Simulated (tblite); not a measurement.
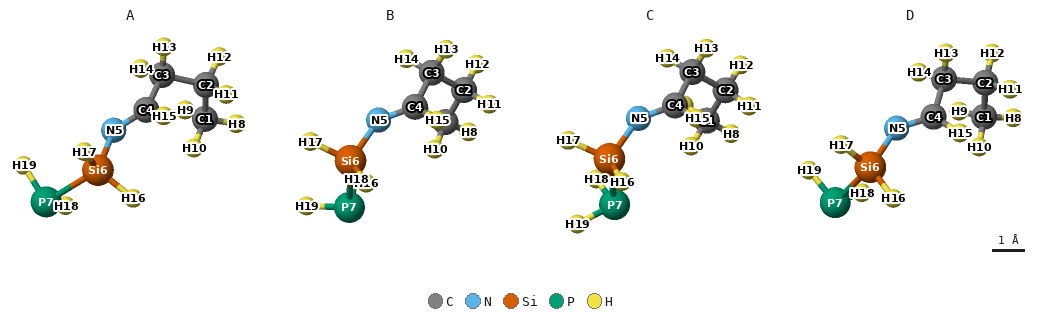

4 geometries from one relaxation of C4H12NPSi, in shuffled order. The picture is a ball-and-stick view, seen from a free direction.

All numbers below come from GFN2-xTB geometry optimisation, gas phase (tblite). 

### Order the frames from highest to lowest energy.

A, D, B, C. They are steps 0, 103, 196, 260, at +0.432 eV, +0.066 eV, +0.031 eV relative to the last. The largest move after the best rigid fit is that of H19, 2.18 Å. By element the largest moves are H 2.18 Å, P 1.69 Å, N 0.67 Å, C 0.59 Å, Si 0.46 Å. Among the contacts that change: Si6–P7 2.202 → 2.250 Å, C4–N5 1.297 → 1.253 Å, P7–H18 1.422 → 1.381 Å, N5–Si6 1.740 → 1.707 Å. Among the angles between lasting bonds that change: C4–N5–Si6 115.2° → 137.0°, N5–Si6–H16 108.6° → 120.7°, N5–Si6–H17 108.5° → 103.0°. Among other motions, groups turn about Si6–P7 by about 115°, N5–Si6 by about 75°. The energy falls by 0.432 eV in 260 geometry steps. Cost: 2.2 s on 1 thread of Arm Neoverse V1 (shared host).
